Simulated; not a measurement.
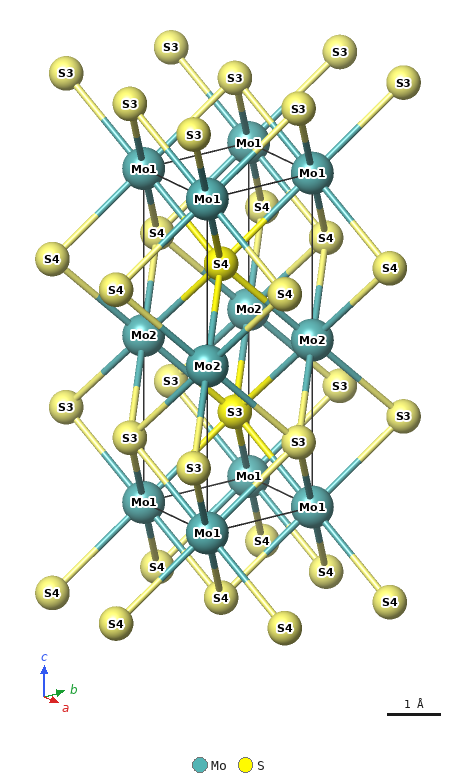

**Figure 1.** The structure as given in the input (ball-and-stick view of the cell of the calculation, seen slightly off an axis; neighbours outside the cell are drawn fainter; atoms are numbered from 1 in the order of the input). Near neighbours in the crystal (not all of them lie inside the picture): Mo has 6 S at 2.47 Å; S has 6 Mo at 2.47 Å.

# MoS: single-point calculation

System: MoS (P6₃/mmc, 4 atoms in the cell).
Method: DFT PBE+U, scalar-relativistic, plane waves, PAW, Ueff = 7 eV on Mo d.

The structure was built on a prototype by a generator; it need not be a known phase. The run did not end well. It belongs to a series of runs on one base structure; here: large parallel starting moments. Figures and captions count atoms from 1; the log counts them from 0 in places.

## Input file
```yaml
crystal:
  lattice:
    - [3.2322079445, 0.0, 0.0]
    - [-1.6161039723, 2.7991741903, 0.0]
    - [0.0, 0.0, 6.4559983888]
  atoms:
    - { symbol: Mo, position: [0.0, 0.0, 0.0], spin: 3.5 }
    - { symbol: Mo, position: [0.0, 0.0, 0.5], spin: 3.5 }
    - { symbol: S, position: [0.3333333333, 0.6666666667, 0.25] }
    - { symbol: S, position: [0.6666666667, 0.3333333333, 0.75] }
basis:
  ecutwfc: 420
kpoints:
  mp_grid: { grid: [12, 12, 8] }
hamiltonian:
  xc: pbe
  hubbard: { sites: [{ species: Mo, l: d, u_eff: 7.0 }] }
scf:
  occupations: { method: gaussian, width: 0.05 }
output:
  forces: true
  stress: true
  eigenvalues: true
  populations: true
magnetization:
  spin_polarized: true
```

Launch command:
```bash
dft run input.yaml --threads 1 --pin off --max-ram 2560MiB --backend cpu --events-out ev --progress --plain --runs-dir out
```

## Output
```
Mo: projections on atomic orbitals take those of the free atom [Ar 3d10] 4s2 4p6 4d5 5s1, of charge +0.00 (hamiltonian.pseudopotentials.projection_atoms); the dataset's partial waves leave at most 6.0e-6 of an orbital's norm unspanned inside its sphere
S: projections on atomic orbitals take those of the free atom [Ne] 3s2 3p4, of charge +0.00 (hamiltonian.pseudopotentials.projection_atoms); the dataset's partial waves leave at most 1.6e-7 of an orbital's norm unspanned inside its sphere
Engine: dft, aarch64-unknown-linux-gnu
Pseudopotentials: kind: paw
Pseudopotential: Mo, paw, valence charge 14, recommended cutoff 420 eV (normal), Mo.paw
Pseudopotential: S, paw, valence charge 6, recommended cutoff 420 eV (normal), S.paw
Functional definition: PBE
  parameter kappa = 0.804
  parameter beta = 0.06672455060314922
  exchange = pbe_x(kappa = kappa, mu = beta*pi^2/3)
  correlation = pbe_c(beta = beta)
Crystal: 4 atoms, lattice volume = 58.411 Å³
Basis set: ecut = 420 eV, 1149 PW (Γ), exchange–correlation on 48×48×90 points (8 copies of the dense FFT grid, shifted against one another)
Bands: 29, of which v1, the nominal top of the filled ones, is band 20 counted from 1 (19 counted from 0)
Symmetry: 24 space group operations
Space group: P63/mmc (ITA 194), of the structure as read, at distance tolerance 3.9e-5 Å
Magnetic group: BNS 194.263 (UNI 1493), of the structure as read, at distance tolerance 3.9e-5 Å
k-points: 95 of 1152
Non-local potential: Mo, projectors of the file, l = 0: 3, l = 1: 2, l = 2: 2, l = 3: 1
Non-local potential: S, projectors of the file, l = 0: 2, l = 1: 2, l = 2: 2
PAW form: soft (Blöchl's): semilocal exchange-correlation on the pseudo side does not see the compensation charge
PAW one-centre angular grid: Mo, 590 points (default); XC on 64 Gauss nodes
PAW one-centre angular grid: S, 110 points (default); XC on 64 Gauss nodes
Initial density: superposition of atomic densities (chi_scale 0.1, normalization cell)
Starting moments: Σ|m| = 7 μB on 2 of 4 sites
Initial wavefunctions: pseudopotential atomic-orbital guess
Functional: x = pbe(κ = 0.804, μ = 0.2195149727645171), c = pbe(β = 0.06672455060314922)
SCF iter   1: F=—  HF=-11702.626307 eV  |F-HF|=—  |Δ(HF+E_count)|=         —  Δρ=6.75e-2 (↑6.75e-2 ↓6.00e-2)  dr2=2.43e0  dr2_m=1.80e0  M=6.999 μB ∫|m|=7.206 μB  β_m=0.30  ethr=3.10e-3  ⟨swp⟩=5.8  Hψ=25036  notcnv=0
preconditioner: auto → Kerker (q_TF=auto, 2.561 Å⁻¹)  [metal: Δε(μ)=0.028 eV  Ē_g=11.162 eV  σ=0.050 eV  W_gap=0.31  n_scr=22 (ndim 8)  ℏωp=23.8 eV  f_vac=0.000  D(μ)=1.20/eV (n_scr^D=2)]
spin=Collinear: Kerker preconditioning applied to the charge; magnetization (m = ρ↑ − ρ↓) channel mixes plain (no charge-response kernel on spin).
SCF iter   2: F=—  HF=-11703.018493 eV  |F-HF|=—  |Δ(HF+E_count)|=   3.92e-1  Δρ=4.69e-2 (↑4.69e-2 ↓4.43e-2)  dr2=1.18e0  dr2_m=9.15e-1  M=6.976 μB ∫|m|=7.230 μB  β_m=0.30  ethr=3.10e-3  ⟨swp⟩=2.0  Hψ=8414  notcnv=0  defer=297
SCF iter   3: F=—  HF=-11703.118140 eV  |F-HF|=—  |Δ(HF+E_count)|=   9.96e-2  Δρ=3.18e-2 (↑2.51e-2 ↓3.18e-2)  dr2=4.67e-2  dr2_m=4.22e-1  M=6.926 μB ∫|m|=7.272 μB  β_m=0.30  ethr=2.96e-3  ⟨swp⟩=2.8  Hψ=9381  notcnv=0  defer=299
SCF iter   4: F=—  HF=-11703.343688 eV  |F-HF|=—  |Δ(HF+E_count)|=   2.26e-1  Δρ=2.25e-2 (↑2.01e-2 ↓2.25e-2)  dr2=1.99e-2  dr2_m=2.38e-1  M=6.916 μB ∫|m|=7.259 μB  β_m=0.30  ethr=1.17e-4  ⟨swp⟩=2.1  Hψ=10746  notcnv=0  defer=314
SCF iter   5: F=—  HF=-11703.471877 eV  |F-HF|=—  |Δ(HF+E_count)|=   1.28e-1  Δρ=1.61e-2 (↑1.61e-2 ↓1.53e-2)  dr2=1.57e-3  dr2_m=1.31e-1  M=6.886 μB ∫|m|=7.245 μB  β_m=0.30  ethr=4.96e-5  ⟨swp⟩=2.4  Hψ=10179  notcnv=0  defer=314
SCF iter   6: F=—  HF=-11703.545624 eV  |F-HF|=—  |Δ(HF+E_count)|=   7.37e-2  Δρ=1.22e-2 (↑1.22e-2 ↓1.12e-2)  dr2=2.16e-3  dr2_m=7.31e-2  M=6.861 μB ∫|m|=7.226 μB  β_m=0.30  ethr=3.93e-6  ⟨swp⟩=2.0  Hψ=10226  notcnv=0  defer=314
SCF iter   7: F=—  HF=-11703.587443 eV  |F-HF|=—  |Δ(HF+E_count)|=   4.18e-2  Δρ=8.64e-3 (↑8.64e-3 ↓8.63e-3)  dr2=1.10e-4  dr2_m=3.98e-2  M=6.826 μB ∫|m|=7.204 μB  β_m=0.30  ethr=3.93e-6  ⟨swp⟩=2.1  Hψ=9849  notcnv=0  defer=313
SCF iter   8: F=—  HF=-11703.612905 eV  |F-HF|=—  |Δ(HF+E_count)|=   2.55e-2  Δρ=6.89e-3 (↑6.89e-3 ↓6.36e-3)  dr2=6.95e-4  dr2_m=2.33e-2  M=6.786 μB ∫|m|=7.174 μB  β_m=0.30  ethr=2.75e-7  ⟨swp⟩=2.4  Hψ=9647  notcnv=0  defer=313
SCF iter   9: F=—  HF=-11703.629238 eV  |F-HF|=—  |Δ(HF+E_count)|=   1.63e-2  Δρ=5.45e-3 (↑5.45e-3 ↓4.77e-3)  dr2=9.72e-4  dr2_m=1.37e-2  M=6.753 μB ∫|m|=7.147 μB  β_m=0.30  ethr=2.75e-7  ⟨swp⟩=2.1  Hψ=9092  notcnv=0  defer=311
SCF iter  10: F=—  HF=-11703.639674 eV  |F-HF|=—  |Δ(HF+E_count)|=   1.04e-2  Δρ=3.96e-3 (↑3.96e-3 ↓3.67e-3)  dr2=1.83e-4  dr2_m=7.75e-3  M=6.733 μB ∫|m|=7.129 μB  β_m=0.30  ethr=2.75e-7  ⟨swp⟩=2.1  Hψ=9152  notcnv=0  defer=311
SCF iter  11: F=—  HF=-11703.646447 eV  |F-HF|=—  |Δ(HF+E_count)|=   6.77e-3  Δρ=2.89e-3 (↑2.82e-3 ↓2.89e-3)  dr2=9.19e-6  dr2_m=4.37e-3  M=6.718 μB ∫|m|=7.114 μB  β_m=0.30  ethr=2.75e-7  ⟨swp⟩=2.1  Hψ=9024  notcnv=0  defer=309
SCF iter  12: F=—  HF=-11703.650846 eV  |F-HF|=—  |Δ(HF+E_count)|=   4.40e-3  Δρ=2.34e-3 (↑2.34e-3 ↓2.16e-3)  dr2=5.31e-5  dr2_m=2.70e-3  M=6.703 μB ∫|m|=7.098 μB  β_m=0.30  ethr=2.30e-8  ⟨swp⟩=3.0  Hψ=10759  notcnv=0  defer=309
SCF iter  13: F=—  HF=-11703.653803 eV  |F-HF|=—  |Δ(HF+E_count)|=   2.96e-3  Δρ=1.85e-3 (↑1.85e-3 ↓1.71e-3)  dr2=3.18e-5  dr2_m=1.69e-3  M=6.689 μB ∫|m|=7.084 μB  β_m=0.30  ethr=2.30e-8  ⟨swp⟩=2.5  Hψ=9393  notcnv=0  defer=309
Mixer restart at iter 13: flushing history
spin-set hold released at iteration 13 (site moments contracting): the magnetisation degrees of freedom join the quasi-Newton model from the next iteration; the mixer history was flushed
SCF iter  14: F=—  HF=-11703.655920 eV  |F-HF|=—  |Δ(HF+E_count)|=   2.12e-3  Δρ=1.56e-3 (↑1.56e-3 ↓1.38e-3)  dr2=6.51e-5  dr2_m=1.13e-3  M=6.675 μB ∫|m|=7.070 μB  β_m=0.41  ethr=2.30e-8  ⟨swp⟩=2.3  Hψ=9206  notcnv=0  defer=310
SCF iter  15: F=—  HF=-11703.661289 eV  |F-HF|=—  |Δ(HF+E_count)|=   5.37e-3  Δρ=8.87e-4 (↑8.87e-4 ↓7.74e-4)  dr2=1.60e-4  dr2_m=2.96e-4  M=6.611 μB ∫|m|=7.009 μB  β_m=0.36  ethr=2.30e-8  ⟨swp⟩=3.2  Hψ=11717  notcnv=0  defer=309
SCF iter  16: F=—  HF=-11703.666247 eV  |F-HF|=—  |Δ(HF+E_count)|=   4.96e-3  Δρ=7.09e-4 (↑7.09e-4 ↓6.44e-4)  dr2=1.87e-4  dr2_m=1.62e-4  M=6.498 μB ∫|m|=6.909 μB  β_m=0.33  ethr=2.30e-8  ⟨swp⟩=3.5  Hψ=13065  notcnv=0  defer=305
SCF iter  17: F=—  HF=-11703.668240 eV  |F-HF|=—  |Δ(HF+E_count)|=   1.99e-3  Δρ=3.29e-4 (↑3.17e-4 ↓3.29e-4)  dr2=4.26e-5  dr2_m=4.04e-5  M=6.371 μB ∫|m|=6.789 μB  β_m=0.65  ethr=2.30e-8  ⟨swp⟩=3.8  Hψ=13664  notcnv=0  defer=308
SCF iter  18: F=—  HF=-11703.668418 eV  |F-HF|=—  |Δ(HF+E_count)|=   1.78e-4  Δρ=1.18e-4 (↑1.18e-4 ↓1.18e-4)  dr2=1.05e-5  dr2_m=4.65e-6  M=6.394 μB ∫|m|=6.808 μB  β_m=0.82  ethr=2.30e-8  ⟨swp⟩=2.2  Hψ=9603  notcnv=0  defer=304
SCF iter  19: F=—  HF=-11703.668409 eV  |F-HF|=—  |Δ(HF+E_count)|=   8.70e-6  Δρ=7.98e-5 (↑7.98e-5 ↓6.09e-5)  dr2=2.35e-6  dr2_m=1.87e-6  M=6.411 μB ∫|m|=6.822 μB  β_m=0.91  ethr=2.30e-8  ⟨swp⟩=2.2  Hψ=8905  notcnv=0  defer=304
SCF iter  20: F=—  HF=-11703.668440 eV  |F-HF|=—  |Δ(HF+E_count)|=   3.07e-5  Δρ=1.45e-5 (↑1.45e-5 ↓1.25e-5)  dr2=1.83e-7  dr2_m=6.27e-8  M=6.398 μB ∫|m|=6.811 μB  β_m=0.96  ethr=5.88e-9  ⟨swp⟩=2.7  Hψ=9411  notcnv=0  defer=304
SCF iter  21: F=-11703.668440 eV  HF=-11703.668440 eV  |F-HF|=2.63e-8  |Δ(HF+E_count)|=   5.73e-7  Δρ=5.10e-6 (↑5.10e-6 ↓3.91e-6)  dr2=1.04e-8  dr2_m=8.38e-9  M=6.397 μB ∫|m|=6.809 μB  ethr=2.50e-10  ⟨swp⟩=9.8  Hψ=24230  notcnv=0
SCF 1 converged in 21 iterations: F = -11703.668440 eV  dr2 = 1.04e-8
  greatest PAW one-centre occupation: 0.999 electrons in one spin orbital (limit 2), on the Mo atom at site 1 (counted from 0), in its partial waves of l = 0
Symmetry: 8 space group operations
k-points: 215 of 1152
Initial density: read from a saved state, or passed on in memory by an earlier SCF of this step, an earlier step, the calling program or the single point that the run made first
Starting moments: Σ|m| = 7 μB on 2 of 4 sites; this step starts from the density that it was given
SCF iter   1: F=—  HF=-11702.208326 eV  |F-HF|=—  |Δ(HF+E_count)|=         —  Δρ=3.27e-2 (↑3.27e-2 ↓1.06e-3)  dr2=3.66e-1  dr2_m=1.45e-1  M=6.305 μB ∫|m|=6.406 μB  ethr=2.50e-6  ⟨swp⟩=1.0  Hψ=101074  notcnv=0
preconditioner: auto → Kerker (q_TF=auto, 2.561 Å⁻¹)  [metal: Δε(μ)=0.003 eV  Ē_g=11.169 eV  σ=0.050 eV  W_gap=0.03  n_scr=22 (ndim 8)  ℏωp=23.8 eV  f_vac=0.000  D(μ)=1.47/eV (n_scr^D=4)]
spin=Collinear: Kerker preconditioning applied to the charge; magnetization (m = ρ↑ − ρ↓) channel mixes plain (no charge-response kernel on spin).
SCF iter   2: F=—  HF=-11703.591459 eV  |F-HF|=—  |Δ(HF+E_count)|=         —  Δρ=7.63e-3 (↑7.63e-3 ↓1.89e-3)  dr2=4.69e-2  dr2_m=4.94e-3  M=6.063 μB ∫|m|=6.433 μB  ethr=2.50e-6  ⟨swp⟩=1.0  Hψ=70356  notcnv=0
SCF iter   3: F=—  HF=-11703.661469 eV  |F-HF|=—  |Δ(HF+E_count)|=   7.00e-2  Δρ=9.65e-4 (↑9.65e-4 ↓7.27e-4)  dr2=1.86e-4  dr2_m=2.72e-4  M=6.201 μB ∫|m|=6.619 μB  ethr=2.50e-6  ⟨swp⟩=1.0  Hψ=38794  notcnv=0
SCF iter   4: F=—  HF=-11703.668434 eV  |F-HF|=—  |Δ(HF+E_count)|=   6.97e-3  Δρ=4.63e-5 (↑4.63e-5 ↓2.09e-5)  dr2=1.12e-6  dr2_m=4.35e-7  M=6.390 μB ∫|m|=6.802 μB  ethr=4.66e-7  ⟨swp⟩=1.0  Hψ=31745  notcnv=0
SCF iter   5: F=-11703.668441 eV  HF=-11703.668441 eV  |F-HF|=5.99e-9  |Δ(HF+E_count)|=   6.66e-6  Δρ=4.22e-6 (↑4.22e-6 ↓3.14e-6)  dr2=6.23e-9  dr2_m=4.91e-9  M=6.396 μB ∫|m|=6.808 μB  ethr=2.50e-10  ⟨swp⟩=1.7  Hψ=35626  notcnv=0
iter 6 did not close the SCF: its close was put off until two iterations running show no level that it waits for move by more than its bar (scf_convergence_deferred on its scf_iter line)
SCF iter   6: F=-11703.668441 eV  HF=-11703.668441 eV  |F-HF|=5.93e-9  |Δ(HF+E_count)|=  1.24e-10  Δρ=4.23e-6 (↑4.23e-6 ↓3.14e-6)  dr2=6.28e-9  dr2_m=4.94e-9  M=6.396 μB ∫|m|=6.808 μB  ethr=1.56e-11  ⟨swp⟩=1.0  Hψ=43761  notcnv=0
SCF converged after 21 iterations
Magnetization: 6.3974 μB (23.1987 up, 16.8013 down)
Absolute magnetization: 6.8103 μB (∫|ρ↑−ρ↓|, with the PAW one-centre terms)
Spin contamination: 0.1924 ħ² per cell (⟨S²⟩ above its minimum at these occupations)
Per-site moments (μB) at R_I (Å): [(2.4074173378217947, 1.0177457691075609), (2.4074173378217942, 1.0177457691075609), (-0.06777169520396231, 1.0177457691075609), (-0.06777169520396212, 1.0177457691075609)]
Free energy (F): -11703.668440 eV
Harris-Foulkes:  -11703.668440 eV  (|F-HF|=2.63e-8)
Internal energy: -11703.666650 eV  (E = F + TS)
E sigma→0 (E₀):  -11703.667545 eV
Entropy (-TS):   -0.001790 eV (-0.447 meV/atom)
Fermi energy:    17.992464 eV
--- Per-component energies (eV) ---
  E_band       = -119.126014
  E_kinetic    = 1126.805816
  E_local      = -2069.213316  (includes V_loc(G=0)·N_el)
  E_nonlocal   = 353.620403
  E_hartree    = 718.449349
  E_xc         = -569.477734
  E_vxc        = -644.005086  (∫ρ·V_xc dr)
  E_hubbard    = 8.851193  (on-site DFT+U / exact-exchange correction)
  E_vhub       = -18.583392  (the Hubbard potential's part of the band-sum identity)
  E_paw        = -7608.870129  (= ΣΔE_a)
  E_vpaw       = -304.652103  (= ΣTr[D̂ρ^β])
  E_aug_tail   = 0.000115  (compensation charges beyond the density's cutoff)
  E_ewald      = -3663.832347
  E_smearing   = -0.001790  (= −TS)
  E_closure    = -0.000000  (closes the sum)
  Σ components = -11703.668440   (vs F -11703.668440, Δ=0.00e0)
--- Forces (eV/Å), atoms counted from 1 ---
  atom   1  Mo     0.00000000     0.00000000     0.00000000
  atom   2  Mo     0.00000000     0.00000000     0.00000000
  atom   3  S     -0.00000000    -0.00000000    -0.00000000
  atom   4  S      0.00000000     0.00000000     0.00000000
  max |Σ_I F_I| component: 3.70e-17 eV/Å
--- Stress (GPa, compression-positive) ---
       49.289377      -0.000000       0.000000
       -0.000000      49.289377       0.000000
        0.000000       0.000000      38.053406
  P = ⅓ Tr σ = 45.5441 GPa (455.441 kbar)
--- Band table (eV; the first three rows and the last of 190) ---
  k-point 0 ↑: bands = ["-44.2349", "-44.2117", "-18.6402", "-18.4116", "-18.4116", "-18.3885", "-18.3885", "-18.3672", "1.0692", "2.7827", "7.5979", "9.3976", "10.7376", "10.7376", "11.8804", "11.8804", "12.7816", "12.7816", "13.6614", "15.0943", "15.5678", "15.5678", "15.6463", "15.6463", "20.7267", "20.7267", "21.2438", "21.2913", "24.7920"]
  k-point 1 ↑: bands = ["-44.2323", "-44.2114", "-18.6314", "-18.4108", "-18.4108", "-18.3894", "-18.3894", "-18.3789", "1.1222", "2.6952", "7.7020", "9.3801", "10.7721", "10.7721", "11.8233", "11.8233", "12.8341", "12.8341", "13.6005", "14.9199", "15.0181", "15.0181", "16.2564", "16.2564", "20.5373", "20.5373", "21.4310", "21.4887", "24.9550"]
  k-point 2 ↑: bands = ["-44.2261", "-44.2109", "-18.6053", "-18.4117", "-18.4083", "-18.4083", "-18.3920", "-18.3920", "1.2760", "2.4626", "7.9894", "9.3035", "10.8730", "10.8730", "11.6695", "11.6695", "12.9897", "12.9897", "13.4868", "14.4845", "14.4845", "14.4996", "16.9684", "16.9684", "20.0294", "20.0294", "21.8877", "22.0149", "25.3241"]
  k-point 94 ↓: bands = ["-42.2432", "-42.2432", "-16.4357", "-16.4357", "-16.4270", "-16.4270", "-16.4223", "-16.4223", "3.6520", "3.6520", "11.2015", "11.2015", "11.5129", "11.5129", "12.1479", "12.1479", "19.2184", "19.2184", "20.4917", "20.4917", "21.2421", "21.2421", "22.1730", "22.1730", "24.3560", "24.3560", "24.3658", "24.3658", "25.8175"]
Occupation matrices written to [file]
--- Löwdin populations: 4 sites ---
  site symbol       q [e]    m [muB]
     0     Mo     13.6513     3.3131
     1     Mo     13.6513     3.3131
     2      S      6.2140    -0.1586
     3      S      6.2140    -0.1586
  spilling = 0.006733 (of n_electrons = 40.000000)
Error: SIGTERM received: cancelled ahead of the end of the searches for a lower state and the checks behind the self-consistent cycle: the result that stood is reported, with what was made of it, and may lie above the state on which the run would have ended. A resume of [file] goes on from the state saved last, or from a result that was left at `state.next`, and makes the searches and checks that nothing else bars: give the resume the same folder of runs
Name the folder of runs with --runs-dir
```

## What the run reported

| quantity | value |
| --- | --- |
| outcome | stopped at the time limit |
| space group (tolerance 0.01 Å) | P6₃/mmc (194) |
| electrons treated | 40 |
| free energy | −11703.6684 eV |
| Fermi energy | 17.992 eV |
| net moment of the cell | 6.40 μB |
| integrated absolute moment | 6.81 μB |
| pressure | 45.54 GPa |
| largest force (length of the vector) | under 0.001 eV/Å |
| hardware | 1 thread of Arm Neoverse V2, 24 GiB of memory available, shared host |
| wall time | 5 min |
| peak memory | 2 GiB |

## Diagnosis

The run was cut off by its time limit, so the output is incomplete. The electronic state found may not be the lowest one. Notes on the run: the search outside the symmetry group is no proof of a minimum.
